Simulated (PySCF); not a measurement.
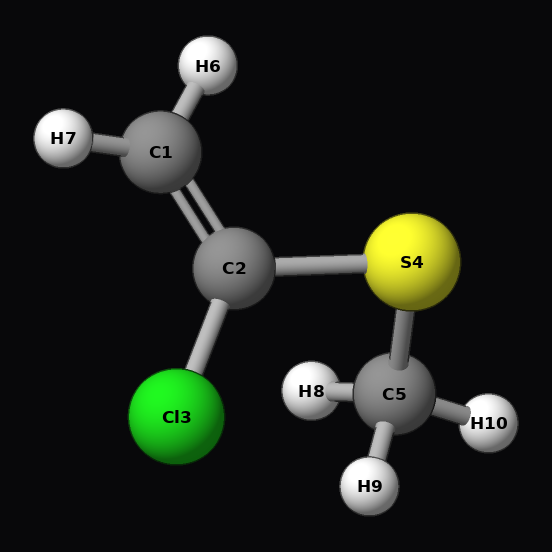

The questions are on isotropic NMR shieldings of the H atoms. Geometry: a frame of a GFN2-xTB molecular-dynamics simulation, not a minimum. Method: GIAO PBE0/pcSseg-1 NMR shielding, non-relativistic, gas phase (PySCF 2.14.0).

List the isotropic NMR shieldings of the H atoms.

```csv
atom,σ (ppm)
H6,25.26
H7,24.82
H8,28.89
H9,27.67
H10,28.56
```

The PBE0/pcSseg-1 NMR shielding run behind this (10 atoms in its input) took 18 s of wall time on one thread (processor not recorded).
